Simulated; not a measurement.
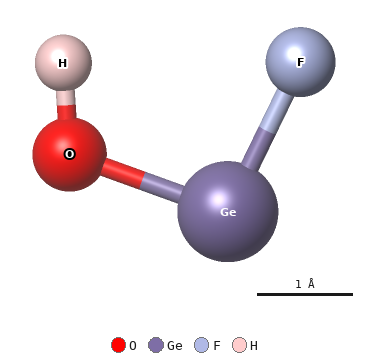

**Figure 1.** The starting structure (ball-and-stick view, seen on its broad side). Sticks mark near contacts.

## Run report: GeHOF, nudged elastic band

System: GeHOF.
Method: RKS PBE0/def2-SVP.

It belongs to a series of runs on one base structure; here: band between the two ends.

Input file
```yaml
crystal:
  periodic: [false, false, false]
  atoms:
    - { symbol: O, position_ang: [-0.819746, 0.538396, -0.381516] }
    - { symbol: Ge, position_ang: [-0.392919, -0.693724, 0.820816] }
    - { symbol: F, position_ang: [1.331196, -0.750281, 0.4415] }
    - { symbol: H, position_ang: [-0.063031, 0.845309, -0.901] }
basis:
  gaussian: { orbitals: def2-SVP }
hamiltonian:
  xc: pbe0
neb:
  order_check: false
  images: 9
  f_tol: 0.03
  max_iterations: 60
  final_atoms:
    - { symbol: O, position_ang: [-1.62607548, -0.07885214, 0.48049266] }
    - { symbol: Ge, position_ang: [-0.09248044, 0.03747435, -0.03363817] }
    - { symbol: F, position_ang: [1.19056681, -0.90548721, 0.64236447] }
    - { symbol: H, position_ang: [0.58348911, 0.886565, -1.10941897] }
  initial_path:
    images:
      - { positions_ang: [[-0.819746, 0.538396, -0.381516], [-0.392919, -0.693724, 0.820816], [1.331196, -0.750281, 0.4415], [-0.063031, 0.845309, -0.901]] }
      - { positions_ang: [[-0.86417174, 0.39179936, -0.44287628], [-0.29870943, -0.54798852, 0.78167033], [1.30347596, -0.85785493, 0.4720352], [-0.08509479, 0.95374408, -0.83102925]] }
      - { positions_ang: [[-0.90859749, 0.24520272, -0.50423656], [-0.20449986, -0.40225304, 0.74252467], [1.27575592, -0.96542885, 0.5025704], [-0.10715858, 1.06217917, -0.76105851]] }
      - { positions_ang: [[-0.95302323, 0.09860608, -0.56559684], [-0.11029028, -0.25651756, 0.703379], [1.24803588, -1.07300278, 0.5331056], [-0.12922237, 1.17061425, -0.69108776]] }
      - { positions_ang: [[-0.99744897, -0.04799056, -0.62695712], [-0.01608071, -0.11078208, 0.66423333], [1.22031584, -1.1805767, 0.5636408], [-0.15128615, 1.27904934, -0.62111702]] }
      - { positions_ang: [[-1.04187471, -0.1945872, -0.6883174], [0.07812886, 0.03495341, 0.62508767], [1.1925958, -1.28815063, 0.594176], [-0.17334994, 1.38748442, -0.55114627]] }
      - { positions_ang: [[-1.15871487, -0.17144019, -0.45455539], [0.044007, 0.03545759, 0.4933425], [1.19219, -1.21161795, 0.6038137], [-0.02198213, 1.28730054, -0.66280081]] }
      - { positions_ang: [[-1.27555502, -0.14829317, -0.22079338], [0.00988514, 0.03596178, 0.36159733], [1.1917842, -1.13508526, 0.61345139], [0.12938568, 1.18711665, -0.77445535]] }
      - { positions_ang: [[-1.39239517, -0.12514616, 0.01296864], [-0.02423672, 0.03646597, 0.22985217], [1.1913784, -1.05855258, 0.62308908], [0.28075349, 1.08693277, -0.88610989]] }
      - { positions_ang: [[-1.50923533, -0.10199915, 0.24673065], [-0.05835858, 0.03697016, 0.098107], [1.19097261, -0.98201989, 0.63272678], [0.4321213, 0.98674888, -0.99776443]] }
      - { positions_ang: [[-1.62607548, -0.07885214, 0.48049266], [-0.09248044, 0.03747435, -0.03363817], [1.19056681, -0.90548721, 0.64236447], [0.58348911, 0.886565, -1.10941897]] }
```

Hardware: 1 thread of Arm Neoverse V2, 24 GiB of memory available, shared host.

Launched with:
```bash
dft run input.yaml --threads 1 --pin off --max-ram 2048MiB --backend cpu --events-out ev --progress --plain --runs-dir out
```

The program's output
```
Engine: dft, aarch64-unknown-linux-gnu
Functional definition: PBE0
  parameter a = 0.25
  parameter kappa = 0.804
  parameter beta = 0.06672455060314922
  exchange = (1 - a)*pbe_x(kappa = kappa, mu = beta*pi^2/3) + a*exact_x
  correlation = pbe_c(beta = beta)
671 factors; integrals over basis functions are off by at most 3.7e-4 eV
mean field evaluation 1: about -61271.3529 eV, gradient 5.8e1 eV
mean field evaluation 2: about -61247.5575 eV, gradient 1.2e2 eV
mean field evaluation 4: about -61277.0817 eV, gradient 8.8e0 eV
mean field evaluation 8: about -61277.2156 eV, gradient 6.4e-2 eV
mean field evaluation 16: about -61277.2157 eV, gradient 1.0e-5 eV
mean field -61277.21565102 eV, -2251.8961399865 hartree, gradient 1.0e-5 eV, S^2 0.000000; 0 other end points of the search recorded, 0 dependent functions left out
the calculation of the forces begins
reference -61277.21566996 eV, -2251.8961406826 hartree; 25, 25 occupied and 40, 40 virtual orbitals, 671 factors
666 factors; integrals over basis functions are off by at most 1.0e-3 eV
mean field evaluation 32: about -61275.2088 eV, gradient 2.1e-5 eV
mean field -61275.20875280 eV, -2251.8223878370 hartree, gradient 2.1e-5 eV, S^2 0.000000; 0 other end points of the search recorded, 0 dependent functions left out
[... from here on the field's lines of each further geometry are left out, up to the last ...]
NEB iter   1: max|band force component| = 2.241e1 eV/Å  barrier→ = 5.4211 eV  barrier← = 3.4142 eV  Δτ_max = 0.2000 Å  (290 SCF iters)
NEB iter   2: max|band force component| = 5.679e0 eV/Å  barrier→ = 3.9847 eV  barrier← = 1.9778 eV  Δτ_max = 0.2000 Å  (306 SCF iters)
NEB iter   3: max|band force component| = 8.079e0 eV/Å  barrier→ = 3.9459 eV  barrier← = 1.9390 eV  Δτ_max = 0.0982 Å  (286 SCF iters)
NEB iter   4: max|band force component| = 1.687e0 eV/Å  barrier→ = 3.9399 eV  barrier← = 1.9330 eV  Δτ_max = 0.2000 Å  (278 SCF iters)
NEB iter   5: max|band force component| = 5.712e0 eV/Å  barrier→ = 3.7843 eV  barrier← = 1.7774 eV  Δτ_max = 0.0999 Å  (296 SCF iters)
NEB iter   6: max|band force component| = 1.349e0 eV/Å  barrier→ = 3.8647 eV  barrier← = 1.8578 eV  Δτ_max = 0.0854 Å  (280 SCF iters)
NEB iter   7: max|band force component| = 6.809e-1 eV/Å  barrier→ = 3.9034 eV  barrier← = 1.8965 eV  Δτ_max = 0.0587 Å  (275 SCF iters)
NEB iter   8: max|band force component| = 6.215e-1 eV/Å  barrier→ = 3.8912 eV  barrier← = 1.8843 eV  CI = image 7  Δτ_max = 0.0717 Å  (261 SCF iters)
NEB iter   9: max|band force component| = 2.199e-1 eV/Å  barrier→ = 3.9380 eV  barrier← = 1.9311 eV  CI = image 7  Δτ_max = 0.0099 Å  (274 SCF iters)
NEB iter  10: max|band force component| = 4.170e-2 eV/Å  barrier→ = 3.9383 eV  barrier← = 1.9314 eV  CI = image 7  Δτ_max = 0.0054 Å  (258 SCF iters)
the calculation of the forces begins
reference -61274.86315279 eV, -2251.8096872711 hartree; 25, 25 occupied and 40, 40 virtual orbitals, 671 factors
671 factors; integrals over basis functions are off by at most 1.0e-3 eV
mean field evaluation 928: about -61273.2685 eV, gradient 1.0e-1 eV
mean field -61273.27737302 eV, -2251.7514109393 hartree, gradient 8.4e-5 eV, S^2 0.000000; 1 other end points of the search recorded, 0 dependent functions left out
the calculation of the forces begins
reference -61273.27739214 eV, -2251.7514116422 hartree; 25, 25 occupied and 40, 40 virtual orbitals, 671 factors
NEB iter  11: max|band force component| = 2.130e-2 eV/Å  barrier→ = 3.9383 eV  barrier← = 1.9314 eV  CI = image 7  Δτ_max = 0.0000 Å  (455 SCF iters)
```

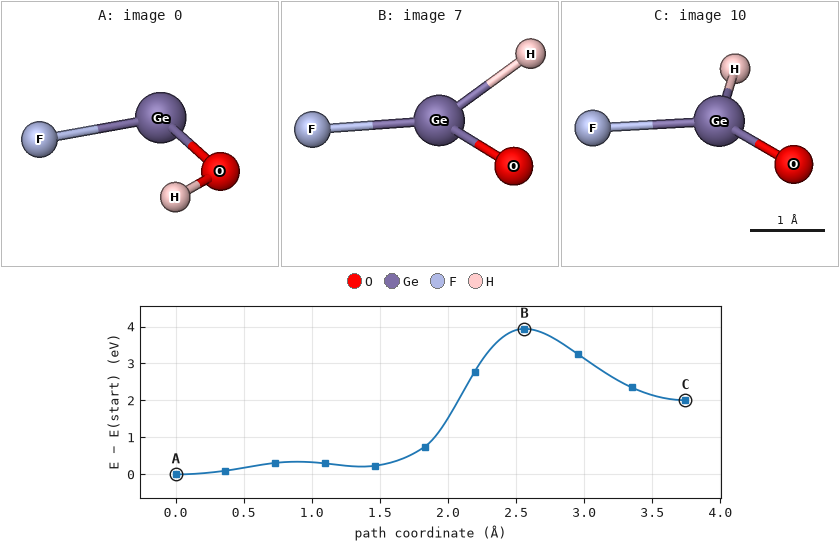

**Figure 2.** Images of the last band (counted from 0; ball-and-stick, seen at a tilt) above the energy along the path; the line is a cubic interpolation that uses the forces. The highest image is number 7, 3.938 eV above the start and 1.931 eV above the end (the climbing image); the end lies 2.007 eV above the start. The path is 3.74 Å long. The band converged in 11 iterations.

```
Total energy: -61273.27739214 eV, -2251.7514116422 hartree
Atom 0 at    -1.279900    -0.067753    -0.318643 Å, force    -0.002409    -0.001102    -0.001165 eV/Å
Atom 1 at     0.241086     0.128830     0.370287 Å, force     0.002691     0.000385     0.004621 eV/Å
Atom 2 at     1.203511    -1.286521     0.700794 Å, force    -0.000994     0.000916    -0.001886 eV/Å
Atom 3 at    -0.109196     1.165144    -0.772638 Å, force     0.000711    -0.000199    -0.001570 eV/Å
Dipole moment:     0.328929     0.441608     0.103675 e Å
this run last wrote the band of iteration 11 to [file]
```

The last band as extended XYZ (Å, eV, eV/Å)
```
4
Properties=species:S:1:pos:R:3:forces:R:3 image=0 energy=-61277.21565
O    -0.8197    0.5384   -0.3815   -0.0010  -0.0139   0.0150
Ge   -0.3929   -0.6937    0.8208   -0.0092   0.0059  -0.0039
F     1.3312   -0.7503    0.4415    0.0020   0.0019  -0.0026
H    -0.0630    0.8453   -0.9010    0.0082   0.0060  -0.0085
4
Properties=species:S:1:pos:R:3:forces:R:3 image=1 energy=-61277.11596
O    -0.7783    0.4614   -0.4489   -0.1960   0.1705   0.1904
Ge   -0.3285   -0.6379    0.8613   -0.0706  -0.1328  -0.0553
F     1.3778   -0.9355    0.5288    0.0071   0.1895  -0.0738
H    -0.2155    1.0517   -0.9614    0.2595  -0.2272  -0.0613
4
Properties=species:S:1:pos:R:3:forces:R:3 image=2 energy=-61276.90397
O    -0.6664    0.3585   -0.5450   -0.2493   0.0599   0.1422
Ge   -0.2414   -0.4934    0.9405   -0.0478  -0.1049  -0.0102
F     1.3544   -1.1130    0.5269    0.0566   0.1083  -0.0374
H    -0.3911    1.1875   -0.9426    0.2405  -0.0633  -0.0945
4
Properties=species:S:1:pos:R:3:forces:R:3 image=3 energy=-61276.91705
O    -0.5304    0.2871   -0.6054    0.2268  -0.1228  -0.1710
Ge   -0.0564   -0.2460    1.0150    0.0535   0.1111  -0.0270
F     1.2476   -1.2945    0.4835   -0.0612  -0.0982   0.0622
H    -0.6053    1.1931   -0.9133   -0.2191   0.1100   0.1358
4
Properties=species:S:1:pos:R:3:forces:R:3 image=4 energy=-61276.98185
O    -0.5970    0.1963   -0.6959    0.4418   0.0651   0.1059
Ge    0.2214    0.0168    0.8808    0.1353   0.0204   0.2619
F     1.1593   -1.4244    0.5602   -0.1455  -0.1211  -0.1071
H    -0.7282    1.1510   -0.7653   -0.4316   0.0356  -0.2607
4
Properties=species:S:1:pos:R:3:forces:R:3 image=5 energy=-61276.46654
O    -0.8395    0.1669   -0.6987    1.1948   0.9491   0.1419
Ge    0.1839    0.0284    0.7645    0.2687  -0.0389   1.2959
F     1.2212   -1.3658    0.6098   -0.1458  -0.4142  -0.3777
H    -0.5101    1.1101   -0.6958   -1.3178  -0.4960  -1.0600
4
Properties=species:S:1:pos:R:3:forces:R:3 image=6 energy=-61274.44232
O    -1.0863    0.0478   -0.5717    2.1993   2.9882  -1.0036
Ge    0.2396    0.0985    0.5540    1.1799   0.2028   2.3936
F     1.2182   -1.3279    0.6669   -0.0312  -0.8490  -0.3170
H    -0.3160    1.1214   -0.6694   -3.3480  -2.3420  -1.0730
4
Properties=species:S:1:pos:R:3:forces:R:3 image=7 energy=-61273.27737
O    -1.2799   -0.0678   -0.3186   -0.0024  -0.0011  -0.0012
Ge    0.2411    0.1288    0.3703    0.0027   0.0004   0.0046
F     1.2035   -1.2865    0.7008   -0.0010   0.0009  -0.0019
H    -0.1092    1.1651   -0.7726    0.0007  -0.0002  -0.0016
4
Properties=species:S:1:pos:R:3:forces:R:3 image=8 energy=-61273.96553
O    -1.4412   -0.0995   -0.0286   -0.8732  -0.6699   0.8904
Ge    0.1616    0.0944    0.2000   -0.8656  -0.4047  -0.7860
F     1.2099   -1.1936    0.7211    0.1380   0.5793  -0.0796
H     0.1252    1.1384   -0.9127    1.6008   0.4953  -0.0248
4
Properties=species:S:1:pos:R:3:forces:R:3 image=9 energy=-61274.86313
O    -1.5575   -0.0917    0.2428   -0.5254  -0.3272   0.6533
Ge    0.0435    0.0496    0.0660   -0.5839  -0.2481  -0.4870
F     1.2109   -1.0637    0.7062    0.0271   0.4889  -0.1981
H     0.3586    1.0456   -1.0352    1.0821   0.0864   0.0318
4
Properties=species:S:1:pos:R:3:forces:R:3 image=10 energy=-61275.20875
O    -1.6261   -0.0789    0.4805    0.0145   0.0001  -0.0032
Ge   -0.0925    0.0375   -0.0336   -0.0185  -0.0011   0.0042
F     1.1906   -0.9055    0.6424   -0.0028   0.0103  -0.0098
H     0.5835    0.8866   -1.1094    0.0067  -0.0094   0.0088
```

Summary

| quantity | value |
| --- | --- |
| outcome | converged |
| highest image above the start | 3.938 eV |
| highest image above the end | 1.931 eV |
| wall time | 2.4 min |
| peak memory | 0.12 GiB |

Remarks

Whether the highest image is a saddle point, and of what order, was not checked.
